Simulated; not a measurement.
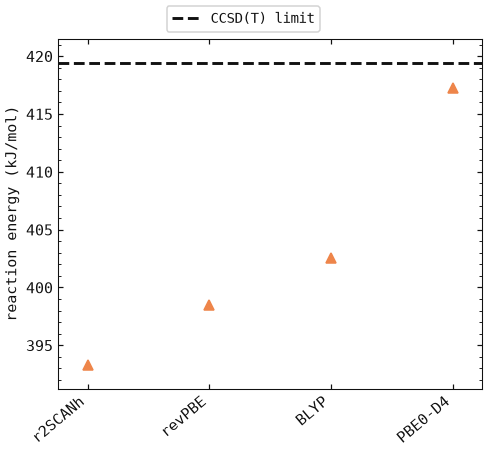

Electronic reaction energy of CH₃F₂InS (C[S][In]([F])[F]) → CH₂ ([CH2]) [triplet] + InHSF₂ ([F][In]([F])[SH]) (SMILES in brackets) at several levels (functionals in def2-TZVPP unless a basis is named), isolated molecules at PBE0-D4 triple-zeta geometries, minima by their frequencies, no zero-point or thermal terms. The line is frozen-core CCSD(T) at the basis limit (MP2 extrapolated from triple and quadruple zeta, plus CCSD(T) less MP2 in a smaller set). No dispersion term is added to r2SCANh, revPBE and BLYP. Core potentials past Kr. The limit lies 14.7 kJ/mol from CCSD(T)/def2-TZVPP, so the line itself is uncertain by a part of that.

**What do zero-point energy and temperature add?**

Zero-point change −32.6 kJ/mol; at 298.15 K and 1 bar the CCSD(T) limit plus thermal terms gives an enthalpy of reaction of 392.1 and a free energy of 347.2 kJ/mol (harmonic PBE0-D4 modes, ideal gas).

**Which level comes closest to the line (CCSD(T) limit), and which misses most?**

Closest PBE0-D4 (417.2 kJ/mol), against 419.4 kJ/mol; farthest r2SCANh (393.3 kJ/mol).

Caveats: outer-core shells are correlated without core-valence functions, which makes the correlated values less sure; spin-orbit coupling is left out, and with In it can shift these values; one conformer of each flexible molecule; other spin states of the triplet species weren't compared here.
